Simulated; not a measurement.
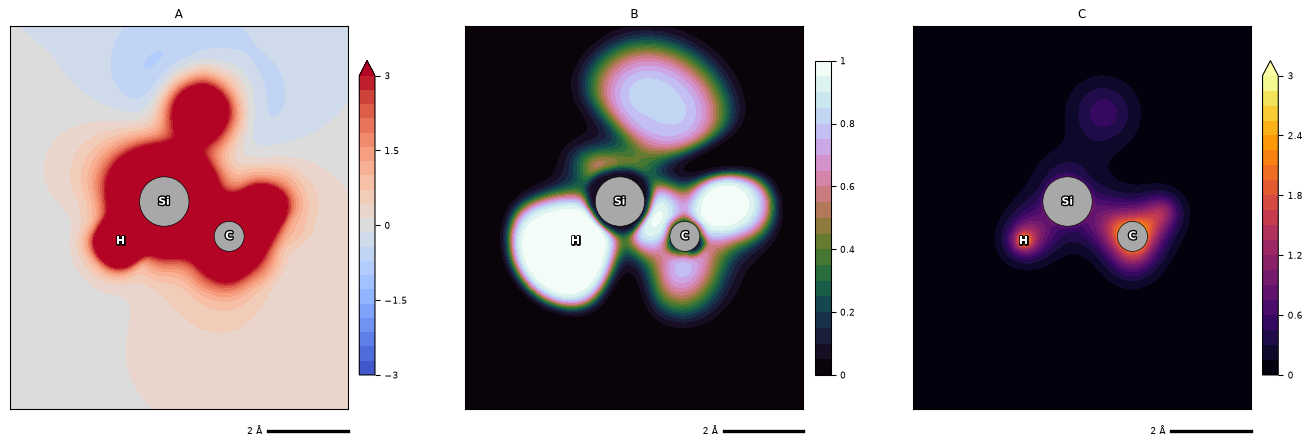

CH₅Si···Br···HF: 3 fields on the plane of atoms H4, Si1 and C5, with unlabelled colour scales. Grey discs cover the atomic cores.

A transition-state structure; geometry: PBE0-D4/def2-TZVP.

Theory: RKS PBE0-D4/def2-TZVPP.

Input

```
crystal:
  periodic: [false, false, false]
  atoms:
    - {symbol: Si, position_ang: [-0.368171, -0.632553, 0.177977]}
    - {symbol: Br, position_ang: [1.908170, -1.060557, -1.073200]}
    - {symbol: H, position_ang: [-0.865146, -1.717695, -0.696659]}
    - {symbol: H, position_ang: [-1.133283, -0.823208, 1.438981]}
    - {symbol: C, position_ang: [-0.584385, 1.102298, -0.429486]}
    - {symbol: H, position_ang: [1.828716, -0.705993, 0.734725]}
    - {symbol: F, position_ang: [1.127493, -0.540295, 1.466391]}
    - {symbol: H, position_ang: [-1.635739, 1.383252, -0.313698]}
    - {symbol: H, position_ang: [0.014629, 1.792053, 0.168804]}
    - {symbol: H, position_ang: [-0.292385, 1.202698, -1.473835]}
basis:
  gaussian: {orbitals: def2-TZVPP}
hamiltonian: {xc: pbe0, dispersion: d4}
output: {orbitals: {seedname: orbitals}}
```

Launched as:

```sh
dft run in.yaml --threads 8 --pin off --events-out ev --progress --plain --max-ram 19148MiB
```

Question: The panels show electron density, electron localisation function and electrostatic potential in some order. Assign them.

Answer: Panel A: electrostatic potential (strongly positive close to the atoms, with negative regions outside electron-rich atoms). Panel B: electron localisation function. Panel C: electron density. From the grid: C–Si (1.85 Å): ρ at the midpoint is about 1 e/Å³; the ELF peaks at about 0.95 between the atoms, as expected for localised, covalent bonding.

The PBE0-D4/def2-TZVPP run behind this (10 atoms in its input) took 1.6 s of wall time on 8 threads of Arm Neoverse V2. The host was shared with other jobs. The program was a development build.
